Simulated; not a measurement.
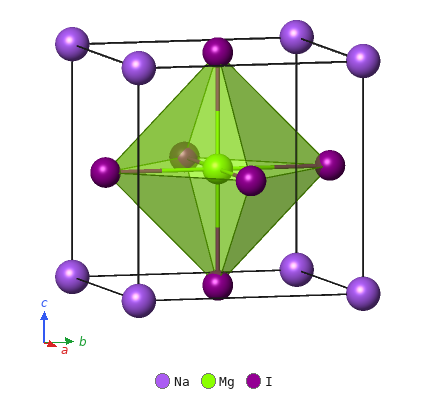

Crystal structure, polyhedral style, seen slightly off an axis. The conventional unit cell is outlined; an atom on or near a face, edge or corner is repeated at each equivalent position.

NaMgI$_{3}$, cubic perovskite, space group Pm-3m (No. 221), a = 5.759 Å, b = 5.759 Å, c = 5.759 Å, α = 90.00°, β = 90.00°, γ = 90.00°. Provenance: a structure type filled with these elements by a generator (whether the compound takes this form wasn't checked). The cell was then strained or its atoms displaced on purpose. It was the input of a calculation with the program.

This one geometry was computed with an electronic-structure code (DFT, plane waves, PAW) at three levels of theory: r2SCAN, HSE06 and PBE. It was relaxed with r2SCAN and then strained.

> How does the band gap change with the level of theory?

PBE: a gap of 1.22 eV, indirect; r2SCAN: a gap of 1.83 eV, indirect; HSE06: a gap of 2.10 eV, indirect.

> Collect the results in a table.

| level | cutoff (eV) | k-mesh of the run's cell | gap (eV) | pressure (GPa) |
| --- | --- | --- | --- | --- |
| r2SCAN | 500 | 4×4×4 | 1.83 | 0.3 |
| HSE06 | 420 | 4×4×4 | 2.10 | 0.2 |
| PBE | 420 | 4×4×4 | 1.22 | 0.6 |

Gaps are taken on the k-mesh, the band path or extra points of each run.

Wall-clock times with 5 atoms in the input: PBE single point, 2 s; r2SCAN single point, 5.2 s; HSE06 single point, 86 s. They ran on 4 threads of Arm Neoverse V1. The times give a sense of scale, and aren't a controlled comparison. The hosts were shared, and the program was a development build.
